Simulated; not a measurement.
# Ca on W(110): change of the work function

Wanted: Δφ(θ) for Ca/W(110), starting from the hollow site.

Method: plane-wave DFT, PBE, built-in PAW.

### 1. Starting point

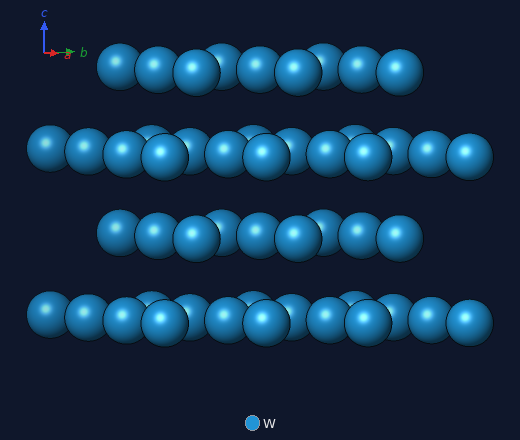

The starting structure, seen from the side, with the c axis up (tungsten blue). 3×3×1 cells are drawn. Some periodic images of atoms are drawn too.

The cell holds 4 atoms: 4 W. Its edges and angles: a = 2.737 Å, b = 2.737 Å, c = 24.703 Å, α = 90.0°, β = 90.0°, γ = 70.5°. Vacuum lies along c.

### 2. The clean slab

The bare slab comes first, as the zero from which every change is counted. The two lowest layers are held at bulk places and the upper ones relax. The dipole correction removes the false field that a one-sided slab makes across the periodic vacuum, so each face gets a flat vacuum level of its own.

input.yaml reads:

```yaml
crystal:
  lattice:
    - [2.2344574285, -1.58, 0.0]
    - [2.2344574285, 1.58, 0.0]
    - [0.0, 0.0, 24.7033722856]
  atoms:
    - { symbol: W, position: [0.0, 0.0, 0.3643227287] }
    - { symbol: W, position: [0.5, 0.5, 0.4547742429] }
    - { symbol: W, position: [0.0, 0.0, 0.5452257571] }
    - { symbol: W, position: [0.5, 0.5, 0.6356772713] }
kpoints:
  mp_grid: { grid: [12, 12, 1] }
hamiltonian:
  xc: pbe
scf:
  occupations: { method: fermi_dirac, width: 0.1 }
  convergence: { dr2_threshold: 1.0e-08 }
efield:
  axis: 3
  dipole_correction: true
  ramp_position: 0.97
  ramp_width: 0.06
relax:
  f_tol: 0.02
  max_steps: 60
  constraints: [{ sites: [0, 1] }]
output:
  write_potential: true
  write_density: true
  volumetric_format: npy
```

Run with:

```console
dft run input.yaml --threads 4 --pin off --max-ram 16384MiB --backend cpu --events-out ev --progress --plain --runs-dir out
```

Numbers of over 12 decimals in the logs are rounded to 6 here.

Log:

```text
Engine: dft, x86_64-unknown-linux-gnu
Pseudopotentials: kind: paw
Pseudopotential: W, paw, valence charge 14, recommended cutoff 420 eV (normal), W.paw
Functional definition: PBE
  parameter kappa = 0.804
  parameter beta = 0.066725
  exchange = pbe_x(kappa = kappa, mu = beta*pi^2/3)
  correlation = pbe_c(beta = beta)
Crystal: 4 atoms, lattice volume = 174.428 Å³
Basis set: ecut = 420 eV, 3461 PW (Γ), exchange–correlation on 40×40×360 points (8 copies of the dense FFT grid, shifted against one another)
Bands: 34, of which v1, the nominal top of the filled ones, is band 28 counted from 1 (27 counted from 0)
Symmetry: 4 space group operations
k-points: 43 of 144
Non-local potential: W, projectors of the file, l = 0: 3, l = 1: 2, l = 2: 2, l = 3: 1
PAW form: soft (Blöchl's): semilocal exchange-correlation on the pseudo side does not see the compensation charge
PAW one-centre angular grid: W, 590 points (default); XC on 64 Gauss nodes
Initial density: superposition of atomic densities (neutral atoms: chi_scale 0, normalization atom), corrected by the library's trained network
Initial wavefunctions: pseudopotential atomic-orbital guess
Functional: x = pbe(κ = 0.804, μ = 0.219515), c = pbe(β = 0.066725)
SCF iter   1: F=—  HF=-41536.547941 eV  |F-HF|=—  |Δ(HF+E_count)|=         —  Δρ=9.69e-3  dr2=1.99e0  ethr=1.77e-3  p=0.000 e·Å  D=2.38e-13 V/Å  ΔV_dip=-0.00 eV  dr2_dipole=2.75e-7  V_vac-E_F(+/−)=5.06/5.06 eV  ⟨swp⟩=7.9  Hψ=15776  notcnv=0  defer=16
efield: sawtooth ramp at fractional position 0.9700 (set: `efield.ramp_position`, or a place that a band, a saddle search or an elastic batch's reference lends), width 0.0600; the density the first Hamiltonian is built on has a dipole p = 0.000 e·Å; the dipole correction subtracts the counter field D = 2.38e-13 V/Å, which shifts the + side's vacuum level by -0.00 eV against the − side's; the planar-averaged density in the ramp window peaks in size at 1.1e-5 e/Å³
automatic band count: the SCF goes on with 40 bands, as 34 were too few: the levels above may hold too much charge
preconditioner: auto → LDOS  [metal: Δε(μ)=0.044 eV  Ē_g=6.098 eV  σ=0.100 eV  W_gap=0.11  n_scr=16 (ndim 8)  ℏωp=13.8 eV  f_vac=0.562  D(μ)=3.18/eV (n_scr^D=14)  β→1.0]
SCF iter   2: F=—  HF=-41536.463458 eV  |F-HF|=—  |Δ(HF+E_count)|=   8.45e-2  Δρ=3.80e-3  dr2=1.53e-1  ethr=1.77e-3  p=-0.000 e·Å  D=-1.41e-5 V/Å  ΔV_dip=0.00 eV  dr2_dipole=9.43e-8  V_vac-E_F(+/−)=4.91/4.91 eV  ⟨swp⟩=2.0  Hψ=2409  notcnv=0  defer=46
SCF iter   3: F=—  HF=-41536.454053 eV  |F-HF|=—  |Δ(HF+E_count)|=   9.40e-3  Δρ=7.33e-4  dr2=4.77e-3  ethr=2.73e-4  p=-0.000 e·Å  D=-5.83e-6 V/Å  ΔV_dip=0.00 eV  dr2_dipole=2.38e-8  V_vac-E_F(+/−)=4.90/4.90 eV  ⟨swp⟩=1.9  Hψ=2195  notcnv=0  defer=48
SCF iter   4: F=—  HF=-41536.453645 eV  |F-HF|=—  |Δ(HF+E_count)|=   4.08e-4  Δρ=2.26e-4  dr2=2.83e-4  ethr=8.51e-6  p=-0.000 e·Å  D=-2.80e-6 V/Å  ΔV_dip=0.00 eV  dr2_dipole=3.78e-9  V_vac-E_F(+/−)=4.90/4.90 eV  ⟨swp⟩=2.2  Hψ=2210  notcnv=0  defer=48
SCF iter   5: F=—  HF=-41536.453617 eV  |F-HF|=—  |Δ(HF+E_count)|=   2.83e-5  Δρ=8.21e-5  dr2=9.88e-6  ethr=5.05e-7  p=-0.000 e·Å  D=-1.58e-6 V/Å  ΔV_dip=0.00 eV  dr2_dipole=4.14e-10  V_vac-E_F(+/−)=4.90/4.90 eV  ⟨swp⟩=2.8  Hψ=2489  notcnv=0  defer=48
SCF iter   6: F=—  HF=-41536.453677 eV  |F-HF|=—  |Δ(HF+E_count)|=   6.00e-5  Δρ=1.85e-5  dr2=1.78e-6  ethr=1.76e-8  p=-0.000 e·Å  D=-3.86e-7 V/Å  ΔV_dip=0.00 eV  dr2_dipole=1.14e-13  V_vac-E_F(+/−)=4.90/4.90 eV  ⟨swp⟩=3.0  Hψ=2816  notcnv=0  defer=46
SCF iter   7: F=—  HF=-41536.453677 eV  |F-HF|=—  |Δ(HF+E_count)|=   1.78e-7  Δρ=5.89e-6  dr2=9.95e-8  ethr=3.18e-9  p=-0.000 e·Å  D=-1.01e-7 V/Å  ΔV_dip=0.00 eV  dr2_dipole=5.37e-13  V_vac-E_F(+/−)=4.90/4.90 eV  ⟨swp⟩=2.1  Hψ=2209  notcnv=0  defer=46
SCF iter   8: F=—  HF=-41536.453677 eV  |F-HF|=—  |Δ(HF+E_count)|=   1.72e-7  Δρ=2.08e-6  dr2=1.13e-8  ethr=1.79e-11  p=-0.000 e·Å  D=-5.36e-8 V/Å  ΔV_dip=0.00 eV  dr2_dipole=2.43e-13  V_vac-E_F(+/−)=4.90/4.90 eV  ⟨swp⟩=12.3  Hψ=12531  notcnv=0
SCF iter   9: F=-41536.453677 eV  HF=-41536.453677 eV  |F-HF|=2.94e-9  |Δ(HF+E_count)|=   2.50e-9  Δρ=6.34e-7  dr2=1.01e-9  ethr=1.79e-11  p=-0.000 e·Å  D=-1.42e-8 V/Å  ΔV_dip=0.00 eV  dr2_dipole=1.95e-17  V_vac-E_F(+/−)=4.90/4.90 eV  ⟨swp⟩=10.8  Hψ=10717  notcnv=0
SCF 1 converged in 9 iterations: F = -41536.453677 eV  dr2 = 1.01e-9
  greatest PAW one-centre occupation: 1.000 electrons in one spin orbital (limit 2), on the W atom at site 0 (counted from 0), in its partial waves of l = 0
relax step   1: F+E_penalty+E_count = -41536.45367728 eV  Δ(F+E_penalty+E_count) = +0.000e0 eV  max|allowed force component| = 6.535e-1 eV/Å  Δτ_max = 0.0000 Å  (9 SCF iters, accepted)
Bands: 40, of which v1, the nominal top of the filled ones, is band 28 counted from 1 (27 counted from 0)
Initial density: handed on by an earlier stage of this run
Initial wavefunctions: those handed on with the density
iter 1 solved again at ethr=9.58e-4 eV; its pass at ethr=3.10e-3 eV (dr2=5.36e-1 eV) is discarded
SCF iter   1: F=—  HF=-41536.451068 eV  |F-HF|=—  |Δ(HF+E_count)|=         —  Δρ=7.55e-3  dr2=5.51e-1  ethr=9.58e-4  p=-0.000 e·Å  D=-4.96e-7 V/Å  ΔV_dip=0.00 eV  dr2_dipole=8.25e-2  V_vac-E_F(+/−)=4.92/4.92 eV  ⟨swp⟩=1.6  Hψ=6453  notcnv=0  defer=49
efield: sawtooth ramp at fractional position 0.9700 (set: `efield.ramp_position`, or a place that a band, a saddle search or an elastic batch's reference lends), width 0.0600; the density the first Hamiltonian is built on has a dipole p = -0.000 e·Å; the dipole correction subtracts the counter field D = -4.96e-7 V/Å, which shifts the + side's vacuum level by +0.00 eV against the − side's; the planar-averaged density in the ramp window peaks in size at 4.2e-6 e/Å³
preconditioner: auto → LDOS  [metal: Δε(μ)=0.008 eV  Ē_g=6.108 eV  σ=0.100 eV  W_gap=0.02  n_scr=16 (ndim 8)  ℏωp=13.8 eV  f_vac=0.561  D(μ)=3.03/eV (n_scr^D=12)  β→1.0]
SCF iter   2: F=—  HF=-41536.439070 eV  |F-HF|=—  |Δ(HF+E_count)|=   1.20e-2  Δρ=5.12e-3  dr2=1.98e-1  ethr=9.58e-4  p=0.007 e·Å  D=7.37e-3 V/Å  ΔV_dip=-0.18 eV  dr2_dipole=2.51e-3  V_vac-E_F(+/−)=4.72/4.90 eV  ⟨swp⟩=2.7  Hψ=2768  notcnv=0  defer=49
SCF iter   3: F=—  HF=-41536.411548 eV  |F-HF|=—  |Δ(HF+E_count)|=   2.75e-2  Δρ=1.14e-3  dr2=8.40e-3  ethr=3.53e-4  p=0.005 e·Å  D=5.11e-3 V/Å  ΔV_dip=-0.13 eV  dr2_dipole=6.86e-5  V_vac-E_F(+/−)=4.79/4.91 eV  ⟨swp⟩=2.4  Hψ=2949  notcnv=0  defer=49
[...]
SCF iter   4: F=—  HF=-41536.466244 eV  |F-HF|=—  |Δ(HF+E_count)|=   1.02e-3  Δρ=1.79e-4  dr2=1.18e-4  ethr=9.14e-6  p=0.004 e·Å  D=3.68e-3 V/Å  ΔV_dip=-0.09 eV  dr2_dipole=5.75e-7  V_vac-E_F(+/−)=4.81/4.90 eV  ⟨swp⟩=2.5  Hψ=2483  notcnv=0  defer=49
SCF iter   5: F=—  HF=-41536.466261 eV  |F-HF|=—  |Δ(HF+E_count)|=   1.70e-5  Δρ=5.43e-5  dr2=8.97e-6  ethr=2.11e-7  p=0.003 e·Å  D=3.19e-3 V/Å  ΔV_dip=-0.08 eV  dr2_dipole=8.64e-7  V_vac-E_F(+/−)=4.82/4.90 eV  ⟨swp⟩=2.2  Hψ=2723  notcnv=0  defer=49
SCF iter   6: F=—  HF=-41536.466316 eV  |F-HF|=—  |Δ(HF+E_count)|=   5.47e-5  Δρ=1.68e-5  dr2=2.41e-6  ethr=1.60e-8  p=0.003 e·Å  D=2.93e-3 V/Å  ΔV_dip=-0.07 eV  dr2_dipole=2.52e-8  V_vac-E_F(+/−)=4.83/4.90 eV  ⟨swp⟩=2.8  Hψ=3011  notcnv=0  defer=49
SCF iter   7: F=—  HF=-41536.466316 eV  |F-HF|=—  |Δ(HF+E_count)|=   9.84e-8  Δρ=6.68e-6  dr2=1.22e-7  ethr=4.30e-9  p=0.003 e·Å  D=2.81e-3 V/Å  ΔV_dip=-0.07 eV  dr2_dipole=1.59e-9  V_vac-E_F(+/−)=4.83/4.90 eV  ⟨swp⟩=2.0  Hψ=2145  notcnv=0  defer=49
SCF iter   8: F=—  HF=-41536.466316 eV  |F-HF|=—  |Δ(HF+E_count)|=   1.35e-7  Δρ=2.67e-6  dr2=2.96e-8  ethr=2.18e-10  p=0.003 e·Å  D=2.77e-3 V/Å  ΔV_dip=-0.07 eV  dr2_dipole=7.82e-10  V_vac-E_F(+/−)=4.83/4.90 eV  ⟨swp⟩=3.0  Hψ=3077  notcnv=0  defer=49
SCF iter   9: F=-41536.466316 eV  HF=-41536.466316 eV  |F-HF|=3.67e-9  |Δ(HF+E_count)|=   1.99e-8  Δρ=7.34e-7  dr2=1.32e-9  ethr=1.79e-11  p=0.003 e·Å  D=2.76e-3 V/Å  ΔV_dip=-0.07 eV  dr2_dipole=5.70e-13  V_vac-E_F(+/−)=4.83/4.90 eV  ⟨swp⟩=11.2  Hψ=11238  notcnv=0
SCF 3 converged in 9 iterations: F = -41536.466316 eV  dr2 = 1.32e-9
relax step   3: F+E_penalty+E_count = -41536.46631625 eV  Δ(F+E_penalty+E_count) = -1.264e-2 eV  max|allowed force component| = 9.000e-2 eV/Å  Δτ_max = 0.0345 Å  (9 SCF iters, accepted)
SCF iter   1: F=—  HF=-41536.467006 eV  |F-HF|=—  |Δ(HF+E_count)|=         —  Δρ=7.95e-4  dr2=4.51e-3  ethr=1.73e-4  p=0.003 e·Å  D=2.76e-3 V/Å  ΔV_dip=-0.07 eV  dr2_dipole=5.29e-4  V_vac-E_F(+/−)=4.83/4.90 eV  ⟨swp⟩=2.1  Hψ=2956  notcnv=0  defer=49
efield: sawtooth ramp at fractional position 0.9700 (set: `efield.ramp_position`, or a place that a band, a saddle search or an elastic batch's reference lends), width 0.0600; the density the first Hamiltonian is built on has a dipole p = 0.003 e·Å; the dipole correction subtracts the counter field D = 2.76e-3 V/Å, which shifts the + side's vacuum level by -0.07 eV against the − side's; the planar-averaged density in the ramp window peaks in size at 2.5e-6 e/Å³
preconditioner: auto → LDOS  [metal: Δε(μ)=0.042 eV  Ē_g=6.069 eV  σ=0.100 eV  W_gap=0.10  n_scr=16 (ndim 8)  ℏωp=13.8 eV  f_vac=0.561  D(μ)=3.08/eV (n_scr^D=14)  β→1.0]
SCF iter   2: F=—  HF=-41536.466781 eV  |F-HF|=—  |Δ(HF+E_count)|=   2.25e-4  Δρ=3.58e-4  dr2=1.22e-3  ethr=8.05e-6  p=0.002 e·Å  D=2.05e-3 V/Å  ΔV_dip=-0.05 eV  dr2_dipole=4.65e-5  V_vac-E_F(+/−)=4.85/4.90 eV  ⟨swp⟩=2.0  Hψ=2582  notcnv=0  defer=49
SCF iter   3: F=—  HF=-41536.466695 eV  |F-HF|=—  |Δ(HF+E_count)|=   8.52e-5  Δρ=1.37e-4  dr2=1.44e-4  ethr=2.17e-6  p=0.002 e·Å  D=2.31e-3 V/Å  ΔV_dip=-0.06 eV  dr2_dipole=1.26e-5  V_vac-E_F(+/−)=4.84/4.90 eV  ⟨swp⟩=2.0  Hψ=2277  notcnv=0  defer=49
SCF iter   4: F=—  HF=-41536.466675 eV  |F-HF|=—  |Δ(HF+E_count)|=   2.02e-5  Δρ=3.26e-5  dr2=6.82e-6  ethr=2.57e-7  p=0.002 e·Å  D=2.20e-3 V/Å  ΔV_dip=-0.05 eV  dr2_dipole=8.20e-7  V_vac-E_F(+/−)=4.84/4.90 eV  ⟨swp⟩=3.4  Hψ=3095  notcnv=0  defer=49
SCF iter   5: F=—  HF=-41536.466723 eV  |F-HF|=—  |Δ(HF+E_count)|=   4.76e-5  Δρ=1.10e-5  dr2=2.53e-7  ethr=1.22e-8  p=0.002 e·Å  D=2.19e-3 V/Å  ΔV_dip=-0.05 eV  dr2_dipole=5.37e-9  V_vac-E_F(+/−)=4.84/4.90 eV  ⟨swp⟩=2.5  Hψ=2375  notcnv=0  defer=49
SCF iter   6: F=—  HF=-41536.466723 eV  |F-HF|=—  |Δ(HF+E_count)|=   2.64e-7  Δρ=4.54e-6  dr2=3.52e-8  ethr=4.52e-10  p=0.002 e·Å  D=2.20e-3 V/Å  ΔV_dip=-0.05 eV  dr2_dipole=1.71e-10  V_vac-E_F(+/−)=4.84/4.90 eV  ⟨swp⟩=2.8  Hψ=3007  notcnv=0  defer=49
SCF iter   7: F=-41536.466723 eV  HF=-41536.466723 eV  |F-HF|=5.68e-9  |Δ(HF+E_count)|=   7.87e-8  Δρ=1.73e-6  dr2=9.39e-9  ethr=1.79e-11  p=0.002 e·Å  D=2.20e-3 V/Å  ΔV_dip=-0.05 eV  dr2_dipole=1.08e-12  V_vac-E_F(+/−)=4.84/4.90 eV  ⟨swp⟩=11.5  Hψ=11405  notcnv=0
SCF 4 converged in 7 iterations: F = -41536.466723 eV  dr2 = 9.39e-9
relax step   4: F+E_penalty+E_count = -41536.46672319 eV  Δ(F+E_penalty+E_count) = -4.069e-4 eV  max|allowed force component| = 1.129e-2 eV/Å  Δτ_max = 0.0139 Å  (7 SCF iters, accepted)
NSCF: frozen V_eff on 43 k-points
the band table was solved once a step of the walk had ended and its energy, with any forces and stress, was formed, with the checks that follow a solve (9077 applications of the Hamiltonian). They found nothing against the state; the energy, forces and stress were not computed again (output.eigenvalues in the input reference)
WARN: The output density's exchange-correlation potential varies sharply where the density is thin. Do not read a vacuum level from v_tot or v_xc, or from such a field of the output density. On a cell that repeats whose density bears no net charge and no dipole along the vacuum's axis use v_es (v_loc + v_h of the components); under efield.dipole_correction with no amplitude use v_es + v_field, which holds any externa [...]
SCF converged after 7 iterations
Free energy (F): -41536.466723 eV
Harris-Foulkes:  -41536.466723 eV  (|F-HF|=5.68e-9)
Internal energy: -41536.366955 eV  (E = F + TS)
E sigma→0 (E₀):  -41536.416839 eV
Entropy (-TS):   -0.099768 eV (-24.942 meV/atom)
Fermi energy:    5.203880 eV
Dipole field:    D = 0.002197 V/Å  (p = 0.002118 e·Å, saw-weighted, corrected)
Work function:   Φ+ = 4.8447 eV   Φ− = 4.8989 eV
Levels:          The Fermi level and band energies are counted from a zero that moves with the ramp; work functions are not
--- Per-component energies (eV) ---
  E_band       = -1291.057246
  E_kinetic    = 1792.505387
  E_local      = -71121.558173  (includes V_loc(G=0)·N_el)
  E_nonlocal   = 4.576205
  E_hartree    = 34741.224917
  E_xc         = -1063.352008
  E_vxc        = -949.335306  (∫ρ·V_xc dr)
  E_paw        = -34249.938995  (= ΣΔE_a)
  E_vpaw       = -499.704009  (= ΣTr[D̂ρ^β])
  E_aug_tail   = -0.000235  (compensation charges beyond the density's cutoff)
  E_efield     = 0.000002  (sawtooth field / dipole correction)
  E_vefield    = -0.001025  (∫n·V_field dr)
  E_ewald      = 28360.175944
  E_smearing   = -0.099768  (= −TS)
  E_closure    = 0.000000  (closes the sum)
  Σ components = -41536.466723   (vs F -41536.466723, Δ=0.00e0)
--- Forces (eV/Å), atoms counted from 1 ---
  atom   1  W      0.00000000     0.00000000     0.36117693
  atom   2  W      0.00000000    -0.00000000    -0.34159744
  atom   3  W      0.00000000    -0.00000000    -0.00830038
  atom   4  W      0.00000000    -0.00000000    -0.01129443
  max |Σ_I F_I| component: 1.53e-5 eV/Å
--- Band table (eV; the first three rows and the last of 43) ---
  k-point 0: bands = [... 24 lower, 3.7540, 3.7892, 3.9762, 4.5401, 4.8127, 5.7605, 6.0199, 6.9297, ... 8 higher]
  k-point 1: bands = [... 24 lower, 3.5720, 3.7614, 4.1231, 4.4811, 4.8136, 5.3411, 6.2452, 6.7515, ... 8 higher]
  k-point 2: bands = [... 24 lower, 3.3977, 3.5331, 3.9616, 4.3822, 4.9156, 5.2947, 6.6226, 6.6532, ... 8 higher]
  k-point 42: bands = [... 24 lower, 3.7933, 5.7375, 5.8442, 6.2645, 6.3571, 6.8712, 7.2505, 8.8378, ... 8 higher]
--- Relaxed structure (4 steps of the walk, 3 accepted, 0 SCFs on fresh bases) ---
  F+E_penalty+E_count = -41536.46672319 eV   max|allowed force component| = 1.129e-2 eV/Å
  atoms:
    - { symbol: W, position: [0.0, 0.0, 0.3643227287] }
    - { symbol: W, position: [0.5, 0.5, 0.4547742429] }
    - { symbol: W, position: [-6.653929971959807e-19, 6.653929971959807e-19, 0.546759] }
    - { symbol: W, position: [0.5, 0.5, 0.635499] }
```

Wall time 27 s (4 threads of Intel Xeon Platinum 8175M at 2.50GHz (Skylake/Cascade Lake), shared host); peak memory 0.66 GiB; 94 s of CPU time.

Relaxation path:

| step | energy less that of the first step (eV) | largest force component (eV/Å) |
| --- | --- | --- |
| 1 | 0.0000 | 0.6535 |
| 2 | 0.0440 | 1.3654 |
| 3 | -0.0126 | 0.0900 |
| 4 | -0.0130 | 0.0113 |

Relaxation step 2 was tried and not accepted.

Forces are held to the 4 operations that the run works with; a distortion that breaks them can't arise in this run.

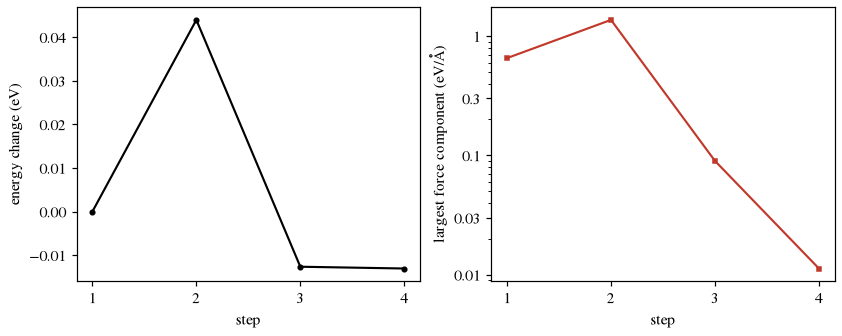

Energy and largest force along the relaxation.

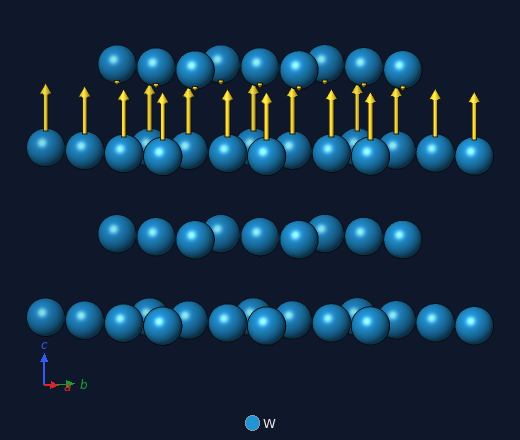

Displacements in the relaxation, exaggerated; the longest in the cell stands for 0.04 Å. 3×3×1 cells are drawn. Some periodic images of atoms are drawn too.

The atoms that moved most (Å):

| atom | dx | dy | dz | length |
| --- | --- | --- | --- | --- |
| W3 | 0.000 | 0.000 | 0.038 | 0.038 |

The relaxed structure:

```cif
data_structure
_symmetry_space_group_name_H-M 'P 1'
_symmetry_Int_Tables_number 1
_cell_length_a 2.7366
_cell_length_b 2.7366
_cell_length_c 24.7034
_cell_angle_alpha 90.000
_cell_angle_beta 90.000
_cell_angle_gamma 70.529
_cell_volume 174.43
loop_
_atom_site_label
_atom_site_type_symbol
_atom_site_fract_x
_atom_site_fract_y
_atom_site_fract_z
_atom_site_occupancy
W1 W 0.00000 0.00000 0.36432 1
W2 W 0.50000 0.50000 0.45477 1
W3 W 0.00000 0.00000 0.54676 1
W4 W 0.50000 0.50000 0.63550 1
```

Numbers from this step:

- energy at zero smearing: -41536.4168 eV
- work function, upper face: 4.845 eV
- work function, lower face: 4.899 eV
- dipole along the normal: 0.002118 e·Å
- step between the vacuum levels: -0.05428 eV

Running mean over 2.234 Å of the planar mean; the ramp of the sawtooth is left out. Table of electron's electrostatic potential energy less the Fermi level by z:

| z (Å) | electron's electrostatic potential energy less the Fermi level (eV) |
| --- | --- |
| 4 | 4.90 |
| 5 | 4.89 |
| 6 | 4.75 |
| 7 | 3.30 |
| 8 | -5.75 |
| 9 | -12.2 |
| 10 | -12.6 |
| 11 | -12.7 |
| 12 | -12.5 |
| 13 | -12.6 |
| 14 | -13.0 |
| 15 | -12.9 |
| 16 | -11.5 |
| 17 | -2.27 |
| 18 | 4.06 |
| 19 | 4.78 |
| 20 | 4.84 |
| 21 | 4.84 |

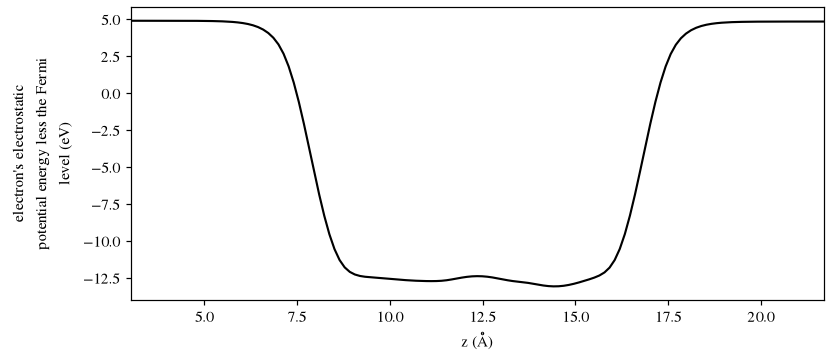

Electron's electrostatic potential energy less the Fermi level, plotted against z.

The relaxation took 4 steps and lowered the energy by 0.013 eV; the largest force on the free atoms ends at 0.011 eV/Å.

The work function of the upper face is 4.84 eV.

(Continued in part 2 of 4.)

[Logs are printed without paths, hosts, clocks, repeated set-up lines and the standing remarks that a program may print on its own settings, such as how far it seeks lower states.]

[Hosts, paths, dates, database ids (printed as entryN), source tags and the programs' standing remarks are cut or masked in the printed files.]

[Maps of the electrostatic potential energy from the program leave out the sawtooth potential of an applied field or a dipole correction, so their vacuum need not be flat; planar profiles and work functions include it.]
